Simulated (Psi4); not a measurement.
**SnNH2F: single-point calculation**

The run: single-point calculation of SnNH2F, SMILES [NH2][Sn][F]. Method and program: PBE0/def2-TZVP, RKS, dispersion D4, core potentials def2 (Psi4 1.11).

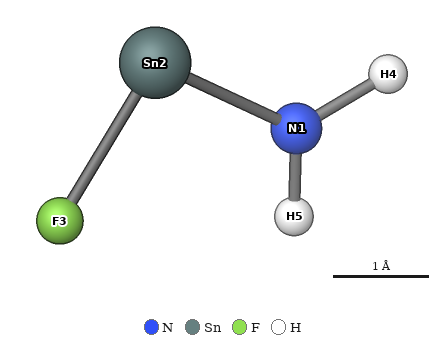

*The structure as given in the input (ball-and-stick view, seen at a tilt; atoms are numbered from 1 in the order of the input). Sticks mark near contacts.*

## Input (input.in)
```
memory 1.6 GB

molecule mol {
  0 1
  N
  Sn 1 r2
  F 2 r3 1 a3
  H 1 r4 2 a4 3 d4
  H 1 r5 4 a5 2 d5

  r2 = 2.003297
  r3 = 1.951354
  a3 = 91.96185
  r4 = 1.1593
  a4 = 126.21504
  d4 = 179.99042
  r5 = 1.009921
  a5 = 112.01583
  d5 = 179.99012
  symmetry c1
}

set {
  basis def2-TZVP
}

e, wfn = energy('pbe0-d4', return_wfn=True)
print_variables()
```

Command:
```bash
psi4 -n 1 input.in input.out
```

## Log
```
Psi4 1.11 release

   => Loading Basis Set <=

    Name: DEF2-TZVP
    Role: ORBITAL
    Keyword: BASIS

    !!!  WARNING: ECP capability is in beta. Please check occupations closely.  !!!

   => PBE0-D4(BJ,EEQ)ATM: Empirical Dispersion <=

        a1 =       0.400856
        a2 =       5.029288
       alp =      16.000000
        s6 =       1.000000
        s8 =       1.200655
        s9 =       1.000000
        ga =       3.000000
        gc =       2.000000
        wf =       6.000000

         ---------------------------------------------------------
                                   SCF
                              RKS Reference
                        1 Threads,   1525 MiB Core
         ---------------------------------------------------------

  ==> Geometry <==

    Molecular point group: c1
    Full point group: C1

    Geometry (in Angstrom), charge = 0, multiplicity = 1:

       Center              X                  Y                   Z               Mass
    ------------   -----------------  -----------------  -----------------  -----------------
         N            0.000001133762     0.238663318282    -1.796432609884    14.003074004430
         SN           0.000001133762     0.238663318282     0.206864390116   119.902201630000
         F            0.000001133762    -1.711546882045     0.273667143484    18.998403162730
         H           -0.000155255679     1.173992633644    -2.481367305580     1.007825032230
         H           -0.000016754663    -0.619947773904    -2.328153794619     1.007825032230

  Running in c1 symmetry.

  Rotational constants: A =      0.31370  B =      0.22558  C =      0.13122 [cm^-1]
  Rotational constants: A =   9404.41389  B =   6762.62864  C =   3933.84001 [MHz]
  Nuclear repulsion =  124.574812405130800

  Charge       = 0
  Multiplicity = 1
  Electrons    = 40
  Nalpha       = 20
  Nbeta        = 20

  ==> Algorithm <==

  SCF Algorithm Type is DF.
  DIIS enabled.
  MOM disabled.
  Fractional occupation disabled.
  Guess Type is SAD.
  Energy threshold   = 1.00e-06
  Density threshold  = 1.00e-06
  Integral threshold = 1.00e-12

  ==> Primary Basis <==

  Basis Set: DEF2-TZVP
    Blend: DEF2-TZVP
    Number of shells: 46
    Number of basis functions: 124
    Number of Cartesian functions: 143
    Spherical Harmonics?: true
    Max angular momentum: 3

  Core potential: DEF2-TZVP
    Number of shells: 4
    Number of ECP primitives: 18
    Number of ECP core electrons: 28
    Max angular momentum: 3

  ==> DFT Potential <==

   => LibXC <=

    Version 7.1.2

   => Composite Functional: PBE0-D4BJEEQATM <=

    PBE0-d4bjeeqatm Hyb-GGA Exchange-Correlation Functional

    Deriv               =              1
    GGA                 =           TRUE
    Meta                =          FALSE

    Exchange Hybrid     =           TRUE
    MP2 Hybrid          =          FALSE

   => Exchange Functionals <=

    0.7500   Perdew, Burke & Ernzerhof

   => Exact (HF) Exchange <=

    0.2500               HF

   => Correlation Functionals <=

    1.0000   Perdew, Burke & Ernzerhof

   => LibXC Density Thresholds  <==

    XC_HYB_GGA_XC_PBEH:  1.00E-15

   => Molecular Quadrature <=

    Radial Scheme          =       TREUTLER
    Pruning Scheme         =           NONE
    Nuclear Scheme         =       TREUTLER

    Blocking Scheme        =         OCTREE
    BS radius alpha        =              1
    Pruning alpha          =              1
    Radial Points          =             75
    Spherical Points       =            302
    Total Points           =         109300
    Total Blocks           =            879
    Max Points             =            256
    Max Functions          =            123
    Weights Tolerance      =       1.00E-15

   => Loading Basis Set <=

    Name: (DEF2-TZVP AUX)
    Role: JKFIT
    Keyword: DF_BASIS_SCF

  ==> Integral Setup <==

  DFHelper Memory: AOs need 0.051 GiB; user supplied 0.814 GiB.
  SCF_SUBTYPE=INCORE selected. In-core MEM_DF algorithm will be used.
  Using in-core AOs.

  ==> MemDFJK: Density-Fitted J/K Matrices <==

    J tasked:                   Yes
    K tasked:                   Yes
    wK tasked:                   No
    Memory [MiB]:               833
    Algorithm:                 Core
    Schwarz Cutoff:           1E-12
    Mask sparsity (%):       1.9511
    Fitting Condition:        1E-10

   => Auxiliary Basis Set <=

  Basis Set: (DEF2-TZVP AUX)
    Blend: DEF2-UNIVERSAL-JKFIT
    Number of shells: 108
    Number of basis functions: 408
    Number of Cartesian functions: 535
    Spherical Harmonics?: true
    Max angular momentum: 5

  Cached 100.0% of DFT collocation blocks in 0.303 [GiB].

  Minimum eigenvalue in the overlap matrix is 2.3631601203E-03.
  Reciprocal condition number of the overlap matrix is 3.9960621384E-04.
    Using symmetric orthogonalization.

  ==> Pre-Iterations <==

  SCF Guess: Superposition of Atomic Densities via on-the-fly atomic UHF (no occupation information).

 WARNING: Atomic UHF is not converging! Try casting from a smaller basis or call Rob at CCMST.
   -------------------------
    Irrep   Nso     Nmo
   -------------------------
     A        124     124
   -------------------------
    Total     124     124
   -------------------------

  ==> Iterations <==

                           Total Energy        Delta E     RMS |[F,P]|

   @DF-RKS iter SAD:  -368.26460851569362   -3.68265e+02   0.00000e+00
   @DF-RKS iter   1:  -369.55539306901989   -1.29078e+00   9.09255e-03 DIIS/ADIIS
   @DF-RKS iter   2:  -367.99208462750221    1.56331e+00   1.52201e-02 DIIS/ADIIS
   @DF-RKS iter   3:  -370.00071718968883   -2.00863e+00   2.97735e-03 DIIS/ADIIS
   @DF-RKS iter   4:  -370.06053537528669   -5.98182e-02   1.17039e-03 DIIS/ADIIS
   @DF-RKS iter   5:  -370.06457740585421   -4.04203e-03   7.08749e-04 DIIS/ADIIS
   @DF-RKS iter   6:  -370.06707889736634   -2.50149e-03   1.22285e-04 DIIS/ADIIS
   @DF-RKS iter   7:  -370.06716832061113   -8.94232e-05   3.17585e-05 DIIS
   @DF-RKS iter   8:  -370.06717517938540   -6.85877e-06   5.07098e-06 DIIS
   @DF-RKS iter   9:  -370.06717533135009   -1.51965e-07   1.31528e-06 DIIS
   @DF-RKS iter  10:  -370.06717534556560   -1.42155e-08   1.38567e-07 DIIS
  Energy and wave function converged.

  ==> Post-Iterations <==

   Electrons on quadrature grid:
      Ntotal   =   39.9999879557 ; deviation = -1.204e-05

    Orbital Energies [Eh]
    ---------------------

    Doubly Occupied:

       1A    -24.691825     2A    -14.380120     3A     -5.145251
       4A     -3.482804     5A     -3.476628     6A     -3.472046
       7A     -1.140840     8A     -1.047774     9A     -1.044550
      10A     -1.040386    11A     -1.035668    12A     -1.025918
      13A     -0.830259    14A     -0.499427    15A     -0.475910
      16A     -0.396113    17A     -0.378140    18A     -0.369652
      19A     -0.282500    20A     -0.276458

    Virtual:

      21A     -0.067769    22A     -0.013599    23A      0.009312
      24A      0.066308    25A      0.104790    26A      0.112279
      27A      0.149042    28A      0.162272    29A      0.217551
      30A      0.221548    31A      0.236294    32A      0.241345
      33A      0.248554    34A      0.332770    35A      0.362659
      36A      0.411778    37A      0.440181    38A      0.500186
      39A      0.536888    40A      0.552489    41A      0.634203
      42A      0.671461    43A      0.693529    44A      0.704254
      45A      0.706042    46A      0.709559    47A      0.749885
      48A      0.753933    49A      0.826093    50A      0.828930
      51A      0.895391    52A      0.993408    53A      0.996105
      54A      1.009977    55A      1.032648    56A      1.101091
      57A      1.114881    58A      1.124547    59A      1.147076
      60A      1.212134    61A      1.306513    62A      1.382781
      63A      1.390970    64A      1.608314    65A      1.686428
      66A      1.818420    67A      1.918385    68A      1.941471
      69A      2.024889    70A      2.028278    71A      2.106447
      72A      2.168845    73A      2.186075    74A      2.190159
      75A      2.263571    76A      2.265138    77A      2.331995
      78A      2.338319    79A      2.359458    80A      2.377660
      81A      2.444069    82A      2.444959    83A      2.567330
      84A      2.593131    85A      2.661310    86A      2.730907
      87A      2.997463    88A      3.198724    89A      3.296058
      90A      3.298755    91A      3.357126    92A      3.628241
      93A      3.964583    94A      4.023239    95A      4.141705
      96A      4.147757    97A      4.271811    98A      4.364036
      99A      4.617560   100A      4.689900   101A      4.726942
     102A      4.871821   103A      5.074055   104A      5.125440
     105A      5.580737   106A      6.946576   107A      6.950607
     108A      6.953121   109A      6.955164   110A      6.957111
     111A      6.967156   112A      6.979922   113A      8.360953
     114A      8.373424   115A      8.490107   116A      8.522761
     117A      8.743806   118A     31.683779   119A     36.219737
     120A     36.782643   121A     36.947215   122A     37.099145
     123A     56.956841   124A    113.587609

    Final Occupation by Irrep:
              A
    DOCC [    20 ]
    NA   [    20 ]
    NB   [    20 ]

  @DF-RKS Final Energy:  -370.06717534556560

   => Energetics <=

    Nuclear Repulsion Energy =            124.5748124051307997
    One-Electron Energy =                -840.9583844805423496
    Two-Electron Energy =                 373.7377244147000965
    DFT Exchange-Correlation Energy =     -27.4188189466555485
    Empirical Dispersion Energy =          -0.0025087381986384
    VV10 Nonlocal Energy =                  0.0000000000000000
    Total Energy =                       -370.0671753455656017

Computation Completed

Properties will be evaluated at   0.000000,   0.000000,   0.000000 [a0]

Properties computed using the SCF density matrix

 Multipole Moments:

 ------------------------------------------------------------------------------------
     Multipole            Electronic (a.u.)      Nuclear  (a.u.)        Total (a.u.)
 ------------------------------------------------------------------------------------

 L = 1.  Multiply by 2.5417464519 to convert [e a0] to [Debye]
 Dipole X            :          0.0001530           -0.0002436           -0.0000907
 Dipole Y            :         16.1115638          -14.9829598            1.1286040
 Dipole Z            :         19.2592027          -19.5974586           -0.3382560
 Magnitude           :                                                    1.1782038

 ------------------------------------------------------------------------------------

	total time  =          6 seconds =       0.10 minutes

  Variable Map:
  ----------------------------------------------------------------------------
  "CURRENT ENERGY"                                  =>    -370.067175345566
  "CURRENT REFERENCE ENERGY"                        =>    -370.067175345566
  "DD SOLVATION ENERGY"                             =>       0.000000000000
  "DFT FUNCTIONAL TOTAL ENERGY"                     =>    -370.064666607367
  "DFT TOTAL ENERGY"                                =>    -370.067175345566
  "DFT VV10 ENERGY"                                 =>       0.000000000000
  "DFT XC ENERGY"                                   =>     -27.418818946656
  "DISPERSION CORRECTION ENERGY"                    =>      -0.002508738199
  "GRID ELECTRONS ALPHA"                            =>      19.999993977840
  "GRID ELECTRONS BETA"                             =>      19.999993977840
  "GRID ELECTRONS TOTAL"                            =>      39.999987955679
  "NUCLEAR REPULSION ENERGY"                        =>     124.574812405131
  "ONE-ELECTRON ENERGY"                             =>    -840.958384480542
  "PBE0-D4(BJ,EEQ)ATM DISPERSION CORRECTION ENERGY" =>      -0.002508738199
  "PCM POLARIZATION ENERGY"                         =>       0.000000000000
  "PE ENERGY"                                       =>       0.000000000000
  "SCF ITERATION ENERGY"                            =>    -370.067175345566
  "SCF ITERATIONS"                                  =>      10.000000000000
  "SCF TOTAL ENERGY"                                =>    -370.067175345566
  "TWO-ELECTRON ENERGY"                             =>     373.737724414700
  "XC GRID RADIAL POINTS"                           =>      75.000000000000
  "XC GRID SPHERICAL POINTS"                        =>     302.000000000000
  "XC GRID TOTAL POINTS"                            =>  109300.000000000000

  Array Variable Map:
  ----------------------------------------------------------------------------
  "CURRENT DIPOLE"                                  =>      -0.000090655926 ... -0.338255955637 1 by 3
  "SCF DIPOLE"                                      =>      -0.000090655926 ... -0.338255955637 1 by 3
  "SCF TOTAL ENERGIES"                              =>    -368.264608515694 ... -370.067175345566 1 by 11

    Psi4 run time: 0:00:06.24
```

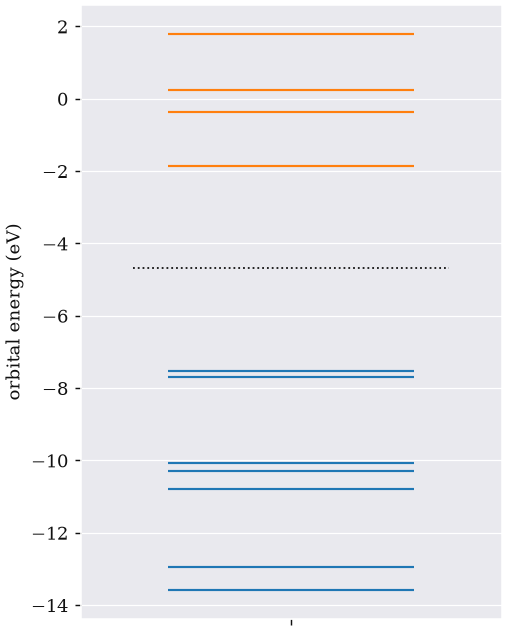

*Orbital energies near the frontier; the dotted line parts filled from empty levels, and levels within 0.02 eV of each other stand side by side.*

Highest filled −7.52 eV, lowest empty −1.84 eV, 5.68 eV apart.

## Summary

| quantity | value |
| --- | --- |
| outcome | converged |
| total energy | −370.067175 hartree |
| dispersion energy | −0.002509 hartree |
| basis functions | 124 |
| HOMO | −7.52 eV |
| LUMO | −1.84 eV |
| dipole moment | 2.99 D |
| hardware | 1 thread of Intel Xeon (Granite Rapids), 64 GiB of memory available, shared host |
| wall time | 7.5 s |
| peak memory | 0.57 GiB |
